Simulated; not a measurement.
**CH$_{5}$GaO···H (doublet): density, localisation and related maps**

Input file:

```
crystal:
  periodic: [false, false, false]
  atoms:
    - { symbol: Ga, position_ang: [-0.125428, -0.109994, -0.055962] }
    - { symbol: H, position_ang: [0.069264, -0.058757, 1.505935] }
    - { symbol: O, position_ang: [1.294523, -0.456715, -1.095219] }
    - { symbol: H, position_ang: [2.128307, -0.631194, -0.643451] }
    - { symbol: C, position_ang: [-1.778929, 0.047949, -1.078536] }
    - { symbol: H, position_ang: [-2.296945, -0.924862, -1.044655] }
    - { symbol: H, position_ang: [-2.458289, 0.813139, -0.67293] }
    - { symbol: H, position_ang: [-1.549211, 0.283165, -2.127896] }
    - { symbol: H, position_ang: [0.295508, 0.085371, 3.352114] }
magnetization:
  spin_polarized: true
  initial_magnetization: 1
basis:
  gaussian: { orbitals: def2-SVP }
hamiltonian:
  xc: pbe0
  dispersion: d4
relax:
  f_tol: 0.03
  max_steps: 50
output:
  orbitals: {}
```

Command:

```sh
dft run input.yaml --threads 4 --pin off --max-ram 5120MiB --backend cpu --events-out ev --progress --plain --runs-dir out
```

The fields are those of the run's last geometry, not of the input's.

Method: UKS PBE0-D4/def2-SVP.

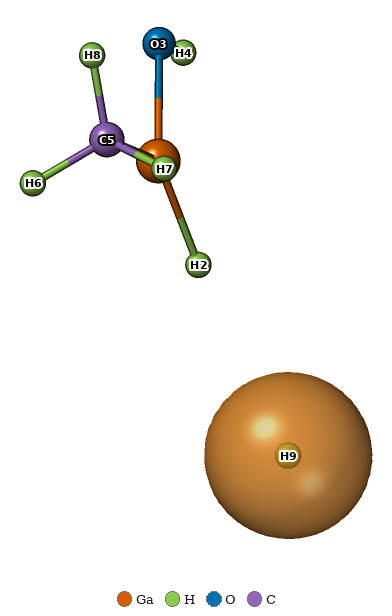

Figure 1. Isosurface of the spin density (α minus β) at +0.04 e/Å³ (orange), seen at an oblique angle.

> Which atoms carry the spin?

The unpaired spin (1 electron) lies mostly on H9 (about 1.0), in electrons by Hirshfeld's partition.

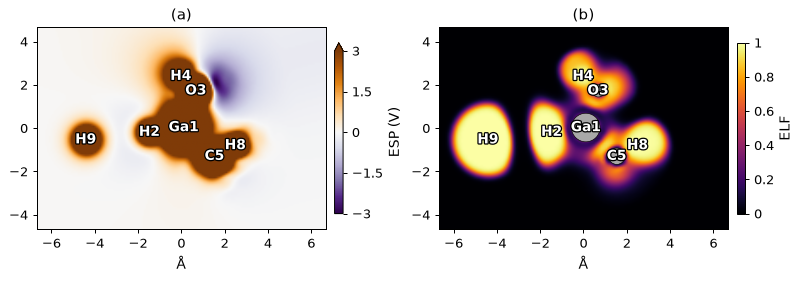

Figure 2. (a) electrostatic potential; (b) ELF on the plane of atoms H2, Ga1 and C5. Grey discs cover the atomic cores in the ELF map.

> Read the bonding off the picture.

- Atoms in the plane: Ga, H, O and C.
- Ga–O (1.79 Å): the ELF peaks at about 0.85 in the valence shell of O, 0.6 Å from its nucleus, and is about 0.25 at the midpoint.
- C–Ga (1.95 Å): the ELF peaks at about 0.90 in the valence shell of C, 0.7 Å from its nucleus, and is about 0.55 at the midpoint.
- O–H (0.96 Å): the ELF climbs to about 1 towards the hydrogen, as it does in any bond to H; a covalent bond by its length.
- C–H (1.10 Å): the ELF climbs to about 1 towards the hydrogen: a covalent bond by its length.
- Ga–H (1.57 Å): the ELF climbs to about 1 towards the hydrogen.
- The ELF also peaks beside O3, away from the bonds: non-bonding electrons, paired or unpaired.
- Outside the dense part of the complex the potential is most negative (−2.7 V) near O3.

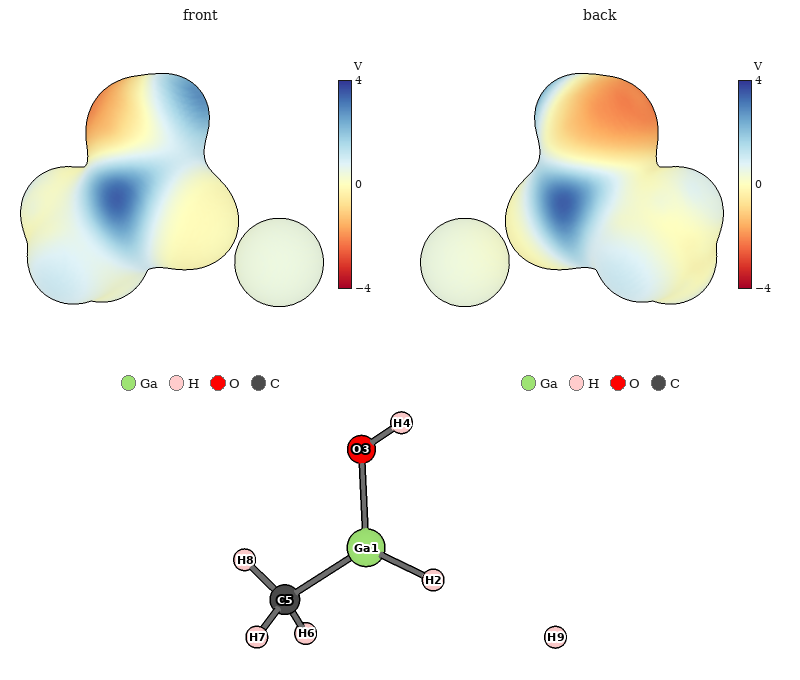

Figure 3. The electrostatic potential painted on the density surface at 0.004 e/bohr³, seen from the front and from behind; red is negative and blue positive. The bare structure is drawn below in the same view.

> Which sites attract a positive test charge, and which a negative one?

A positive charge is drawn to the negative regions and a negative charge to the positive ones. The most negative region (about −2.1 V) lies over O3, the most positive (about +3.4 V) over Ga1. O3 is a likely acceptor of a hydrogen bond.

Time and hardware: the PBE0-D4/def2-SVP relaxation behind this (9 atoms in its input) needed 19 s of wall time on 4 threads of Arm Neoverse V1, with a peak memory of 0.26 GiB. The host was shared, and the program was a development build.
